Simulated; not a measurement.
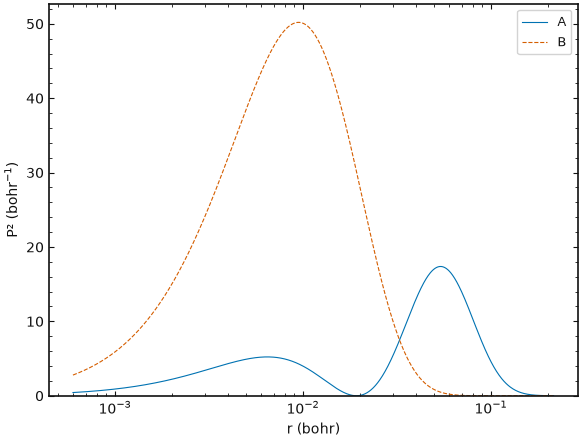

The Po⁸⁰⁺ ion; electrons: [He] 2s2. Theory: scalar-relativistic Kohn-Sham, PBEsol, spin-polarised, spherical densities, finite nucleus (computed with the in-house radial solver).

The plot shows the radial probability densities P² of 2s and 1s.

Which curve belongs to which orbital?

A is 2s; B is 1s. 1s: outer maximum at 0.00947 bohr, ⟨r⟩ = 0.0155 bohr, 0 nodes, eigenvalue −103.8 keV; 2s: outer maximum at 0.0539 bohr, ⟨r⟩ = 0.0630 bohr, 1 node, eigenvalue −25.91 keV.

Cost: the run behind this needed 0.06 s of wall time on one thread (processor not recorded).
